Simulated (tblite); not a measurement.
# Geometry relaxation, with input and output: C6H12O2Si (part 1 of 4)

The run: geometry relaxation of C6H12O2Si, SMILES CC(C=O)(C=O)CC[SiH3]. Method and program: GFN2-xTB geometry optimisation, gas phase (tblite 0.8.0).

It belongs to a series of runs on one base structure; here: H on C replaced by CHO.

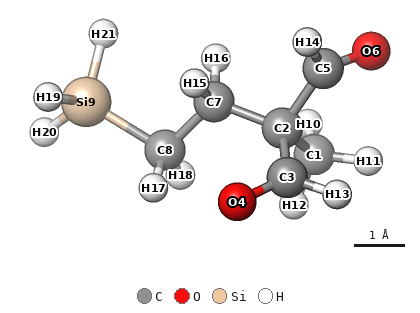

The starting structure (ball-and-stick view, seen at a tilt; atoms are numbered from 1 in the order of the input).

### Key numbers

- outcome: converged
- total energy: −783.1890 eV
- hardware: 1 CPU thread, shared host
- wall time: 0.87 s
- peak memory: 0.17 GiB

### Input
```
{"job": {"kind": "relax", "xc": "GFN2-xTB", "basis": "xTB"}, "charge": 0, "multiplicity": 1}
C     -1.284200    -0.742500    -1.352000
C     -1.107800    -0.115800     0.005700
C     -1.737400     1.198800     0.017500
O     -1.082200     2.231900     0.229000
C     -1.859400    -1.005300     0.973200
O     -2.462700    -1.978200     0.614600
C      0.322000    -0.152300     0.461000
C      1.303000     0.563500    -0.398400
Si     2.967400     0.320100     0.433400
H     -0.747400    -1.670000    -1.490100
H     -2.384000    -0.905000    -1.495100
H     -0.965700    -0.001600    -2.115600
H     -2.833100     1.287800    -0.176600
H     -1.838400    -0.719600     2.018800
H      0.352900     0.330900     1.472300
H      0.672900    -1.209100     0.591300
H      1.114100     1.665500    -0.347800
H      1.312100     0.229200    -1.454900
H      3.200500     1.298700     1.511100
H      4.067000     0.403100    -0.561200
H      2.981400    -1.013000     1.063500
```

The first line tells a small driver script what to run in tblite; the rest is the geometry in Å.

Launched with:
```bash
OMP_NUM_THREADS=1 python <driver script> task.json out
```

### What the program printed
```
step      E/eV     max force
  0    -782.58157    4.059
  1    -782.75587    4.729
  2    -782.88964    0.931
  3    -782.92581    0.561
  4    -782.97659    0.364
  5    -782.99029    0.281
  6    -783.00283    0.324
  7    -783.00951    0.412
  8    -783.01551    0.207
  9    -783.02080    0.194
 10    -783.02884    0.182
 11    -783.03577    0.196
 12    -783.04302    0.190
 13    -783.04762    0.130
 14    -783.05174    0.134
 15    -783.05652    0.139
 16    -783.06222    0.173
 17    -783.06709    0.166
 18    -783.07042    0.129
 19    -783.07315    0.109
 20    -783.07639    0.132
 21    -783.08061    0.182
 22    -783.08597    0.232
 23    -783.09231    0.228
 24    -783.09885    0.182
 25    -783.10410    0.138
 26    -783.10766    0.136
 27    -783.11084    0.120
 28    -783.11528    0.153
 29    -783.11901    0.419
 30    -783.12501    0.477
 31    -783.13035    0.216
 32    -783.13644    0.203
 33    -783.13986    0.300
 34    -783.14633    0.207
 35    -783.15150    0.381
 36    -783.15732    0.131
 37    -783.16053    0.121
 38    -783.16428    0.135
 39    -783.16685    0.185
 40    -783.16993    0.128
 41    -783.17175    0.159
 42    -783.17312    0.101
 43    -783.17434    0.122
 44    -783.17583    0.133
 45    -783.17750    0.105
 46    -783.17833    0.068
 47    -783.17898    0.042
 48    -783.17938    0.047
 49    -783.17979    0.053
 50    -783.18016    0.049
 51    -783.18048    0.036
 52    -783.18078    0.056
 53    -783.18115    0.064
 54    -783.18164    0.078
 55    -783.18221    0.065
 56    -783.18274    0.050
 57    -783.18318    0.101
 58    -783.18354    0.051
 59    -783.18388    0.047
 60    -783.18418    0.036
 61    -783.18444    0.037
 62    -783.18477    0.036
 63    -783.18507    0.031
 64    -783.18529    0.032
 65    -783.18542    0.033
 66    -783.18555    0.031
 67    -783.18572    0.036
 68    -783.18595    0.034
 69    -783.18617    0.030
 70    -783.18635    0.027
 71    -783.18649    0.026
 72    -783.18661    0.021
 73    -783.18670    0.020
 74    -783.18677    0.019
 75    -783.18683    0.019
 76    -783.18691    0.019
 77    -783.18698    0.023
 78    -783.18704    0.022
 79    -783.18709    0.015
 80    -783.18713    0.014
 81    -783.18718    0.019
 82    -783.18725    0.021
 83    -783.18734    0.026
 84    -783.18745    0.024
 85    -783.18757    0.030
 86    -783.18769    0.031
 87    -783.18779    0.023
 88    -783.18788    0.021
 89    -783.18799    0.027
 90    -783.18812    0.031
 91    -783.18826    0.031
 92    -783.18834    0.019
 93    -783.18839    0.016
 94    -783.18842    0.014
 95    -783.18849    0.020
 96    -783.18859    0.030
 97    -783.18872    0.027
 98    -783.18881    0.017
 99    -783.18885    0.011
100    -783.18888    0.012
101    -783.18892    0.017
102    -783.18896    0.016
103    -783.18899    0.014
104    -783.18901    0.011
105    -783.18903    0.008
```

### Trajectory as extended XYZ (Å, eV, eV/Å), 39 of the 106 frames kept, from step=0 to step=105
```
21
Properties=species:S:1:pos:R:3:forces:R:3 step=0 energy=-782.58157
C    -1.2842   -0.7425   -1.3520   -1.1880   0.9010  -1.6100
C    -1.1078   -0.1158    0.0057   -0.4130  -1.7040   0.2590
C    -1.7374    1.1988    0.0175    1.2410   3.8320   0.5000
O    -1.0822    2.2319    0.2290   -1.7280  -1.9420  -0.3570
C    -1.8594   -1.0053    0.9732   -0.6430  -0.6240  -0.3540
O    -2.4627   -1.9782    0.6146   -0.0220  -0.0690   0.3160
C     0.3220   -0.1523    0.4610    0.4880  -0.3170   1.5780
C     1.3030    0.5635   -0.3984    0.6590   1.2590  -0.6760
Si    2.9674    0.3201    0.4334    1.2980  -0.0880   0.0880
H    -0.7474   -1.6700   -1.4901    0.0100  -0.0490   0.1720
H    -2.3840   -0.9050   -1.4951    0.9400  -0.1230  -0.1290
H    -0.9657   -0.0016   -2.1156   -0.0980  -0.5990   0.2290
H    -2.8331    1.2878   -0.1766    0.4510  -0.2950  -0.0300
H    -1.8384   -0.7196    2.0188    0.1930   0.2440   0.5270
H     0.3529    0.3309    1.4723    0.0450  -0.4170  -0.5380
H     0.6729   -1.2091    0.5913   -0.6010   0.6250  -0.1040
H     1.1141    1.6655   -0.3478   -0.1520  -0.8540  -0.4690
H     1.3121    0.2292   -1.4549   -0.1840   0.2280   0.6190
H     3.2005    1.2987    1.5111   -0.0970  -0.0930  -0.1800
H     4.0670    0.4031   -0.5612   -0.2840   0.0050   0.2520
H     2.9814   -1.0130    1.0635    0.0830   0.0790  -0.0930
21
Properties=species:S:1:pos:R:3:forces:R:3 step=3 energy=-782.92581
C    -1.3051   -0.7286   -1.3855   -0.0310   0.1320  -0.0370
C    -1.1210   -0.1475    0.0106   -0.0480   0.0880  -0.0060
C    -1.7292    1.2386    0.0229    0.3800   0.3800   0.1600
O    -1.0975    2.2384    0.2311   -0.3530  -0.0700   0.0050
C    -1.8768   -1.0180    0.9719   -0.2860  -0.2680   0.0780
O    -2.4741   -1.9952    0.6244   -0.2050  -0.2300   0.2880
C     0.3342   -0.1546    0.4858   -0.0550   0.1130  -0.0590
C     1.3242    0.5851   -0.4014    0.2310  -0.0430   0.2470
Si    3.0053    0.3176    0.4357    0.3040  -0.0220   0.0610
H    -0.7536   -1.6628   -1.4859   -0.1080   0.1040   0.0030
H    -2.3668   -0.9117   -1.5056   -0.0570  -0.1590  -0.3290
H    -0.9657   -0.0117   -2.1199    0.0460  -0.0020  -0.2740
H    -2.8197    1.2790   -0.1792    0.1610  -0.1050  -0.0810
H    -1.8319   -0.7125    2.0314    0.0700   0.0380   0.0330
H     0.3554    0.3209    1.4670    0.0480  -0.0900   0.1360
H     0.6563   -1.1948    0.5903   -0.1490   0.0290   0.0310
H     1.1056    1.6494   -0.3662   -0.1610  -0.0040  -0.3100
H     1.3053    0.2362   -1.4375   -0.0720   0.0690   0.2270
H     3.1979    1.2967    1.5058   -0.0010   0.0280  -0.0300
H     4.0628    0.4037   -0.5562    0.1680   0.0260  -0.0900
H     2.9855   -1.0109    1.0600    0.1220  -0.0130  -0.0530
21
Properties=species:S:1:pos:R:3:forces:R:3 step=6 energy=-783.00283
C    -1.3141   -0.7112   -1.3970   -0.0210  -0.0220  -0.0410
C    -1.1319   -0.1445    0.0135   -0.0480  -0.0080   0.0060
C    -1.7151    1.2529    0.0341   -0.1240  -0.0460  -0.0030
O    -1.1172    2.2675    0.2422    0.0200  -0.0170   0.0860
C    -1.9031   -1.0386    0.9799    0.0250  -0.0110  -0.0780
O    -2.5035   -2.0269    0.6630    0.1010   0.2640   0.1580
C     0.3299   -0.1473    0.4914   -0.0340  -0.0580   0.1040
C     1.3457    0.5882   -0.3756   -0.1890  -0.0130   0.0150
Si    3.0441    0.3160    0.4411   -0.0640   0.0640  -0.1040
H    -0.7667   -1.6480   -1.4850    0.0140   0.0540  -0.0040
H    -2.3693   -0.9298   -1.5509    0.0340   0.0620  -0.1400
H    -0.9617   -0.0147   -2.1536   -0.0460  -0.0300   0.0040
H    -2.7972    1.2647   -0.1911   -0.0750   0.0080  -0.0890
H    -1.8244   -0.7102    2.0345   -0.0240  -0.0540  -0.0340
H     0.3599    0.3073    1.4832   -0.0540  -0.0340   0.0890
H     0.6352   -1.1898    0.5936   -0.0030  -0.0760   0.0080
H     1.0880    1.6451   -0.4053    0.0360   0.0410   0.0220
H     1.2997    0.2410   -1.4064    0.1030  -0.1610   0.0180
H     3.1998    1.3028    1.5040    0.0820   0.0620   0.0400
H     4.0881    0.4075   -0.5692    0.1180   0.0210  -0.0260
H     3.0050   -1.0150    1.0531    0.1500  -0.0450  -0.0290
21
Properties=species:S:1:pos:R:3:forces:R:3 step=8 energy=-783.01551
C    -1.3182   -0.7054   -1.4007    0.0530  -0.1320  -0.0320
C    -1.1366   -0.1422    0.0148   -0.0480  -0.0290  -0.0760
C    -1.7199    1.2550    0.0371    0.0180   0.0200  -0.0030
O    -1.1227    2.2703    0.2509   -0.0500  -0.1150   0.0740
C    -1.9019   -1.0351    0.9794   -0.0920  -0.0710   0.0240
O    -2.5094   -2.0246    0.6826    0.0880   0.1830  -0.0400
C     0.3238   -0.1504    0.5013    0.0200  -0.0020  -0.0640
C     1.3369    0.5887   -0.3691    0.0170  -0.0920   0.0460
Si    3.0469    0.3199    0.4363    0.0370   0.0530  -0.0670
H    -0.7676   -1.6427   -1.4856   -0.0050   0.0810   0.0050
H    -2.3691   -0.9304   -1.5739    0.0180   0.0830  -0.0340
H    -0.9639   -0.0173   -2.1629   -0.0100   0.0350   0.0340
H    -2.7958    1.2617   -0.2007   -0.1580   0.0450  -0.0930
H    -1.8245   -0.7143    2.0314    0.0520   0.0770   0.1000
H     0.3571    0.3011    1.4936   -0.0790  -0.0340   0.0890
H     0.6298   -1.1944    0.5951   -0.0070  -0.0370   0.0180
H     1.0865    1.6465   -0.4137   -0.0140   0.0240   0.0610
H     1.3061    0.2304   -1.3962    0.0340  -0.1590   0.0000
H     3.2066    1.3093    1.5068    0.0650  -0.0340  -0.0680
H     4.1056    0.4103   -0.5764   -0.0710   0.0190   0.1140
H     3.0214   -1.0195    1.0491    0.1320   0.0830  -0.0880
21
Properties=species:S:1:pos:R:3:forces:R:3 step=11 energy=-783.03577
C    -1.3192   -0.7078   -1.4082   -0.0230   0.1300   0.0300
C    -1.1458   -0.1427    0.0082    0.0410   0.0330   0.0540
C    -1.7337    1.2532    0.0354   -0.0930  -0.0680  -0.0820
O    -1.1338    2.2594    0.2748   -0.0710   0.0240   0.0890
C    -1.9024   -1.0232    0.9865   -0.0610  -0.0080   0.0350
O    -2.5126   -2.0087    0.6937   -0.0850  -0.0770  -0.0700
C     0.3159   -0.1565    0.5097   -0.0230   0.0140  -0.0080
C     1.3289    0.5804   -0.3604    0.1460   0.0010  -0.0190
Si    3.0510    0.3316    0.4246    0.0190  -0.0320   0.1260
H    -0.7640   -1.6339   -1.4871    0.0560  -0.1370  -0.0380
H    -2.3672   -0.9187   -1.6044   -0.0400  -0.0200   0.0570
H    -0.9671   -0.0152   -2.1661    0.0860   0.0730   0.0230
H    -2.8136    1.2663   -0.2253    0.0980   0.0350  -0.0310
H    -1.8166   -0.7068    2.0411    0.0690   0.1120   0.0280
H     0.3403    0.2864    1.5131   -0.0600  -0.0710  -0.1290
H     0.6224   -1.2043    0.5995   -0.0520   0.0620   0.0100
H     1.0842    1.6450   -0.4128   -0.0320  -0.1930  -0.0110
H     1.3189    0.1937   -1.3820   -0.0650  -0.0030   0.0920
H     3.2256    1.3124    1.4995    0.0370  -0.0120  -0.0640
H     4.1175    0.4177   -0.5705   -0.0250   0.0600  -0.0180
H     3.0622   -1.0114    1.0302    0.0780   0.0760  -0.0740
21
Properties=species:S:1:pos:R:3:forces:R:3 step=14 energy=-783.05174
C    -1.3207   -0.7009   -1.4153    0.0400  -0.0370   0.0110
C    -1.1547   -0.1412    0.0066   -0.0020  -0.0250  -0.0240
C    -1.7494    1.2506    0.0299    0.0480   0.0270   0.0500
O    -1.1593    2.2534    0.3103   -0.0640   0.0100   0.0560
C    -1.9135   -1.0172    0.9962    0.0410   0.0160  -0.0670
O    -2.5284   -2.0012    0.7056   -0.0380   0.0580   0.0490
C     0.3068   -0.1603    0.5149   -0.0170  -0.0400  -0.0160
C     1.3365    0.5676   -0.3464   -0.0700  -0.0860   0.0210
Si    3.0647    0.3404    0.4244    0.0130   0.0040  -0.0100
H    -0.7608   -1.6318   -1.4929   -0.0560   0.0300  -0.0340
H    -2.3675   -0.9115   -1.6318    0.0440  -0.0030   0.1270
H    -0.9588   -0.0048   -2.1693    0.0670   0.0210   0.1000
H    -2.8186    1.2721   -0.2573    0.0270  -0.0130  -0.0740
H    -1.8013   -0.6880    2.0504   -0.0300  -0.0160  -0.1200
H     0.3177    0.2647    1.5217   -0.0060   0.0660  -0.0350
H     0.6056   -1.2077    0.6050   -0.0220  -0.0410  -0.0080
H     1.0756    1.6229   -0.4196    0.0020  -0.0400  -0.0170
H     1.3235    0.1574   -1.3554   -0.0190   0.0030  -0.0420
H     3.2496    1.3182    1.4879    0.0300   0.0920   0.0690
H     4.1293    0.4343   -0.5696   -0.0190   0.0880  -0.0820
H     3.1148   -1.0001    1.0042    0.0330  -0.1150   0.0450
21
Properties=species:S:1:pos:R:3:forces:R:3 step=17 energy=-783.06709
C    -1.3150   -0.6965   -1.4171    0.0240  -0.0650  -0.0140
C    -1.1596   -0.1423    0.0020    0.0120   0.0000  -0.0470
C    -1.7611    1.2482    0.0295    0.0730   0.0810   0.0500
O    -1.1946    2.2500    0.3581    0.0150  -0.0330   0.0700
C    -1.9184   -1.0081    0.9933   -0.0570  -0.0170  -0.0290
O    -2.5522   -1.9846    0.7192   -0.0190   0.0520  -0.0040
C     0.2948   -0.1719    0.5175    0.0500  -0.0420   0.0430
C     1.3365    0.5404   -0.3340   -0.0020  -0.0120  -0.0360
Si    3.0780    0.3470    0.4285    0.0440  -0.0140  -0.0360
H    -0.7643   -1.6319   -1.5063   -0.0200   0.0510   0.0090
H    -2.3620   -0.9045   -1.6279    0.0080   0.0400   0.0070
H    -0.9357    0.0116   -2.1506   -0.0210  -0.0320   0.0080
H    -2.8152    1.2764   -0.3023   -0.0200  -0.0710  -0.0920
H    -1.7906   -0.6688    2.0387   -0.0410  -0.0220   0.0120
H     0.2937    0.2564    1.5182    0.0540   0.1070   0.1150
H     0.5853   -1.2187    0.6095   -0.0050  -0.1360   0.0370
H     1.0679    1.5890   -0.4266    0.0100   0.1170  -0.0010
H     1.3223    0.1233   -1.3383    0.0460  -0.0510  -0.1030
H     3.2780    1.3386    1.4863   -0.0310  -0.0270  -0.0170
H     4.1320    0.4695   -0.5843   -0.1170   0.0770  -0.0100
H     3.1713   -1.0061    0.9860   -0.0010  -0.0020   0.0370
21
Properties=species:S:1:pos:R:3:forces:R:3 step=19 energy=-783.07315
C    -1.3117   -0.6976   -1.4177   -0.0220   0.0510   0.0180
C    -1.1594   -0.1428   -0.0016    0.0420   0.0200   0.0680
C    -1.7632    1.2494    0.0313    0.0060  -0.0290  -0.0380
O    -1.2054    2.2478    0.3815    0.0120  -0.0130   0.0840
C    -1.9216   -1.0030    0.9899   -0.0540   0.0160   0.0320
O    -2.5631   -1.9751    0.7223   -0.0580  -0.0180  -0.0600
C     0.2933   -0.1797    0.5221    0.0510   0.0090   0.0470
C     1.3352    0.5297   -0.3335    0.0510   0.0380  -0.0440
Si    3.0832    0.3482    0.4284   -0.0410  -0.0290   0.0090
H    -0.7659   -1.6309   -1.5112    0.0410  -0.0490   0.0140
H    -2.3593   -0.8988   -1.6231   -0.0370   0.0240  -0.0530
H    -0.9279    0.0158   -2.1413   -0.0280  -0.0220  -0.0760
H    -2.8138    1.2737   -0.3250    0.0880  -0.0400  -0.0420
H    -1.7900   -0.6634    2.0336   -0.0310  -0.0030   0.0490
H     0.2885    0.2608    1.5218    0.0770   0.0060   0.0040
H     0.5778   -1.2314    0.6138   -0.0150  -0.0090   0.0670
H     1.0668    1.5821   -0.4282    0.0260  -0.0100  -0.0070
H     1.3248    0.1078   -1.3394    0.0340  -0.0030   0.0020
H     3.2865    1.3449    1.4852   -0.0530  -0.0750  -0.0510
H     4.1245    0.4888   -0.5918   -0.0790   0.0660  -0.0370
H     3.1917   -1.0092    0.9824   -0.0090   0.0670   0.0130
```

Hardware used: one thread of Arm Neoverse V1. The machine was shared with other jobs.
